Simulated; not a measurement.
# Two runs on SbH3

System: SbH3.
Method of run A: RKS r2SCAN-D4/def2-TZVPPD.

The geometry comes from this level: PBE0-D4/def2-TZVP. Text and figures count atoms from 1; the logs count them from 0 in places.

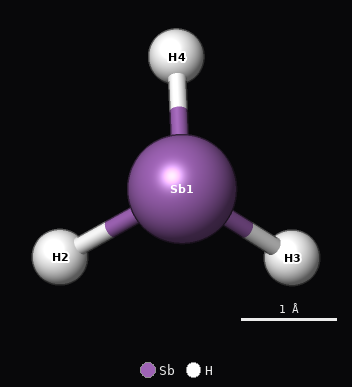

**Figure 1.** The structure (ball-and-stick view, seen at a tilt; atoms are numbered from 1 in the order of the input). Sticks mark near contacts.

### The input, run A
```yaml
crystal:
  periodic: [false, false, false]
  atoms:
    - {symbol: Sb, position_ang: [0.212104, 0.697908, 1.572312]}
    - {symbol: H, position_ang: [0.962882, -0.770878, 1.133014]}
    - {symbol: H, position_ang: [-1.293303, 0.164041, 0.969697]}
    - {symbol: H, position_ang: [-0.155503, 0.083334, 3.130216]}
basis:
  gaussian: {orbitals: "def2-TZVPPD.json"}
hamiltonian: {xc: r2scan, dispersion: d4}
```

Command:
```bash
dft run in.yaml --threads 4 --pin off --events-out ev --progress --plain --max-ram 9574MiB
```

Hardware: 4 threads of Arm Neoverse V1, 23 GiB of memory available, shared host.

### Output (run A)
```
Functional definition: r2SCAN
  parameter k0 = 0.174
  parameter k1 = 0.065
  parameter a1 = 4.9479
  exchange = r2scan_x(k0 = k0, k1 = k1, a1 = a1)
  correlation = r2scan_c
590 factors; their error is unknown
mean field evaluation 1: about -6588.0167 eV, gradient 1.1e1 eV
mean field evaluation 2: about -6588.1045 eV, gradient 1.1e1 eV
mean field evaluation 4: about -6588.4257 eV, gradient 5.8e-1 eV
mean field evaluation 8: about -6588.4169 eV, gradient 1.0e-2 eV
mean field -6588.41693514 eV, -242.1198565770 hartree, gradient 6.4e-6 eV, S^2 0.000000; 0 other end points of the search recorded, 0 dependent functions left out
reference -6588.41694617 eV, -242.1198569824 hartree; 13, 13 occupied and 94, 94 virtual orbitals, 590 factors
Total energy: -6588.42586124 eV, -242.1201846050 hartree
```

For run B the input was changed thus:
```diff
-    - {symbol: Sb, position_ang: [0.212104, 0.697908, 1.572312]}
-    - {symbol: H, position_ang: [0.962882, -0.770878, 1.133014]}
-    - {symbol: H, position_ang: [-1.293303, 0.164041, 0.969697]}
-    - {symbol: H, position_ang: [-0.155503, 0.083334, 3.130216]}
+    - {symbol: Sb, position_ang: [0.211052, 0.696446, 1.577465]}
+    - {symbol: H, position_ang: [0.961164, -0.770906, 1.130546]}
+    - {symbol: H, position_ang: [-1.291778, 0.162719, 0.967412]}
+    - {symbol: H, position_ang: [-0.154259, 0.086146, 3.129816]}
```

Predict how the results change.

With the same method and basis, run B lies 0.01 kcal/mol lower.

### Output (run B)
```
Functional definition: r2SCAN
  parameter k0 = 0.174
  parameter k1 = 0.065
  parameter a1 = 4.9479
  exchange = r2scan_x(k0 = k0, k1 = k1, a1 = a1)
  correlation = r2scan_c
590 factors; their error is unknown
mean field evaluation 1: about -6588.0183 eV, gradient 1.1e1 eV
mean field evaluation 2: about -6588.1109 eV, gradient 1.1e1 eV
mean field evaluation 4: about -6588.4258 eV, gradient 5.7e-1 eV
mean field evaluation 8: about -6588.4172 eV, gradient 1.1e-2 eV
mean field -6588.41715550 eV, -242.1198646751 hartree, gradient 2.1e-5 eV, S^2 0.000000; 0 other end points of the search recorded, 0 dependent functions left out
reference -6588.41716655 eV, -242.1198650812 hartree; 13, 13 occupied and 94, 94 virtual orbitals, 590 factors
Total energy: -6588.42608124 eV, -242.1201926899 hartree
```

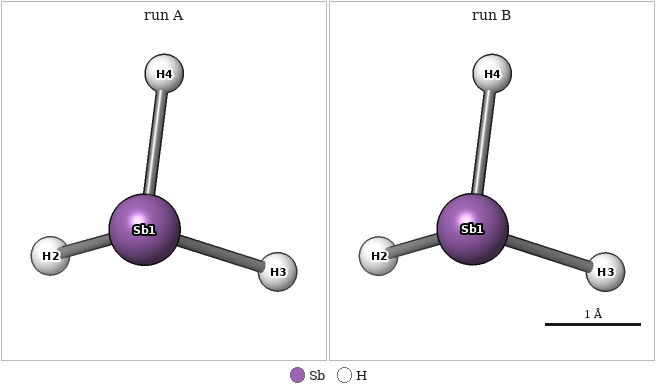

**Figure 2.** The two input geometries at one scale (ball-and-stick view, seen at a tilt). Sb1 moves most after the best rigid fit: 0.005 Å. By element the largest moves are Sb 0.005 Å, H 0.003 Å.

### The two runs side by side

```tsv
quantity	run A	run B
outcome	converged	converged
total energy (hartree)	−242.120185	−242.120193
basis functions	107	107
wall time (shared host)	1 s	0.95 s
```
